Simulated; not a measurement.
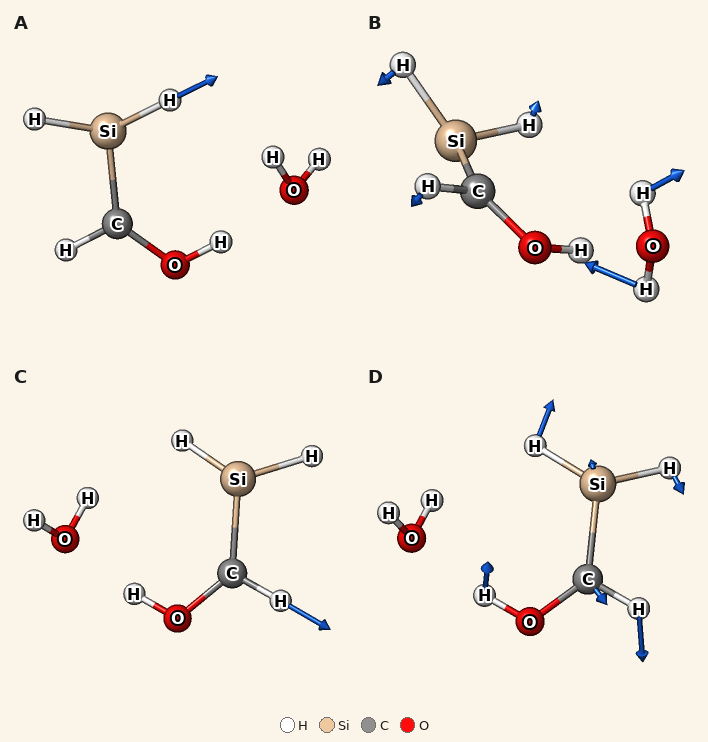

4 normal modes of one molecule or complex, as arrows. Harmonic vibrations computed with RKS PBE0-D4/def2-TZVP at a stationary point of the same level.

> Match the panels to the wavenumbers 93 cm⁻¹, 820 cm⁻¹, 2184 cm⁻¹, 3118 cm⁻¹.

A: 2184 cm⁻¹, Si–H stretching
B: 93 cm⁻¹
C: 3118 cm⁻¹, C–H stretching
D: 820 cm⁻¹

The PBE0-D4/def2-TZVP vibrational analysis behind this (10 atoms in its input) took 69 s on 4 threads of Arm Neoverse V2. The host was shared, so the time is rough. The program was a development build.
